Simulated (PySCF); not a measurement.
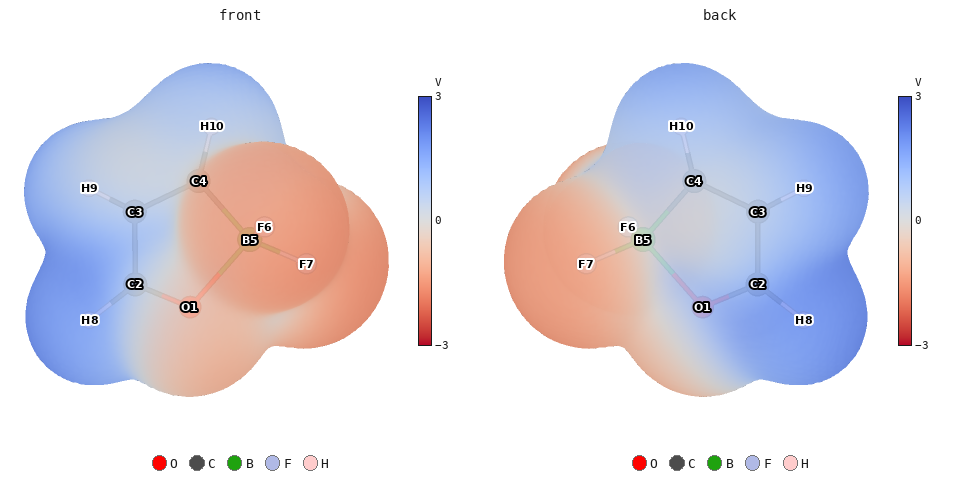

*C3H3BF2O. The molecular electrostatic potential painted on the density surface at 0.002 e/bohr³, seen from the front and from behind; the colour scale runs from red (negative) to blue (positive).*

Geometry: GFN2-xTB.

Theory: PySCF, PBE0/pcSseg-1, SCF density, gas phase, non-relativistic.

```xyz
10

O    -0.2357   -1.3933    0.2283
C    -1.1806   -0.6229    0.0280
C    -0.8903    0.7643   -0.1971
C     0.4419    0.9539   -0.1393
B     1.1704   -0.4734    0.1584
F     1.7506   -0.6078    1.3711
F     1.8963   -1.0006   -0.8520
H    -2.1963   -1.0206    0.0318
H    -1.6616    1.4932   -0.3796
H     0.9143    1.9119   -0.2720
```

Describe the electrostatic potential map.

The most negative region (about −1.6 V) lies over F6 and F7, the most positive (about +2.0 V) over C2 and H8.

The PBE0/pcSseg-1 NMR shielding run behind this (10 atoms in its input) took 46 s (wall time) on one thread of Intel Xeon at 2.5 GHz, with a peak memory of 0.62 GiB. The host was shared with other jobs.
